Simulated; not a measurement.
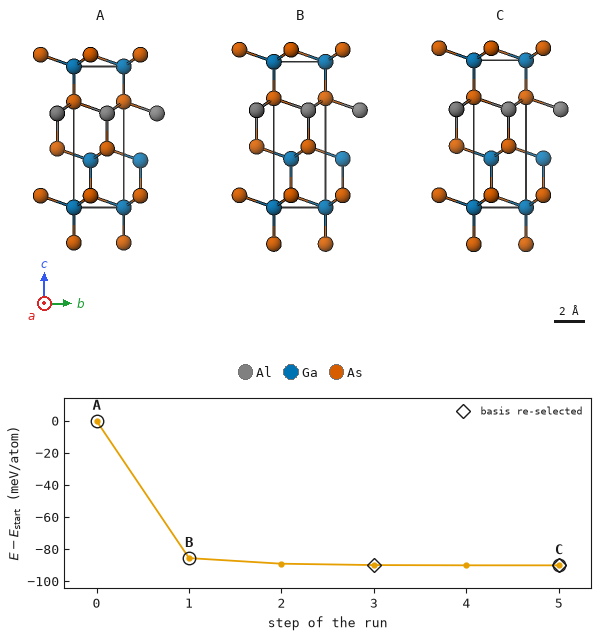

Frames of a relaxation of crystalline AlGa2As3 (a generated structure, set up in P3m1) (coarse preliminary run), marked on the history of the run. Style: ball-and-stick. Shown: the cell of the calculation, along the a axis.

All numbers below come from DFT PBE, scalar-relativistic, plane waves, PAW.

Input file:
```yaml
crystal:
  lattice:
    - [3.8843796, 0.0, 0.0]
    - [-1.9421898, 3.36397141, 0.0]
    - [0.0, 0.0, 9.51474799]
  atoms:
    - { symbol: Al, position: [0.33333333, 0.66666667, 0.66666667] }
    - { symbol: Ga, position: [0.0, 0.0, 0.0] }
    - { symbol: Ga, position: [0.66666667, 0.33333333, 0.33333333] }
    - { symbol: As, position: [0.66666667, 0.33333333, 0.08333333] }
    - { symbol: As, position: [0.33333333, 0.66666667, 0.41666667] }
    - { symbol: As, position: [0.0, 0.0, 0.75] }
basis:
  ecutwfc: 420
kpoints:
  mp_grid: { grid: [6, 6, 2] }
hamiltonian:
  xc: pbe
scf:
  occupations: { method: gaussian, width: 0.1 }
  lower_state_search: "off"
output:
  forces: true
  stress: true
  eigenvalues: true
relax:
  adjacent_minimum: "off"
  f_tol: 0.04
  max_steps: 70
  cell: { stress_tol: 0.4 }
```

Launched with:
```bash
dft run input.yaml --threads 1 --pin off --max-ram 2560MiB --backend cpu --events-out ev --progress --plain --runs-dir out
```

Q: Describe the path.

A: The largest move relative to the cell is that of As6, 0.011 Å along −c. By element the largest moves are As 0.011 Å, Al 0.006 Å, Ga 0.001 Å. The volume changes by +14.0 %, with a = b 3.884 → 4.061 Å (+4.6 %), c 9.515 → 9.921 Å (+4.3 %). Some distances before and after: Ga2–As4 2.379 → 2.486 Å, Ga3–As4 2.379 → 2.482 Å, Al1–As5 2.379 → 2.480 Å. The space group stays P3m1 (No. 156). The energy falls by 90.0 meV per atom in 3 accepted moves (5 points after the start). Largest force component: 0.11 eV/Å at the start, 0.0065 eV/Å at the end. Pressure: 11.18 GPa at the start and 0.02 GPa at the end. The SCF was repeated twice at an unchanged geometry on a basis and grid sized afresh for the cell, which shifted the energy by 0.8 meV per atom at most. Energy changes below include the shifts from bases selected anew. From step 0 to 1: volume +10.8 %, energy −85.5 meV per atom. From step 1 to 5: volume +2.9 %, energy −4.5 meV per atom.

```csv
step,"E − E(0), meV/atom","largest force component, eV/Å","pressure, GPa","volume, Å³/atom",note
0,0.00,0.1109,11.18,20.721,
1,-85.50,0.0201,1.90,22.962,
2,-89.01,0.0075,0.35,23.483,
3,-89.85,0.0077,0.39,23.483,"same geometry, new basis"
4,-90.00,0.0065,0.02,23.618,
5,-90.02,0.0065,0.02,23.618,"same geometry, new basis"
```

The PBE cell relaxation behind this (6 atoms in its input) took 22 s of wall time on one thread of Intel Xeon 6975P-C (Granite Rapids), with a peak memory of 0.44 GiB. The host was shared with other jobs. The program was a development build.
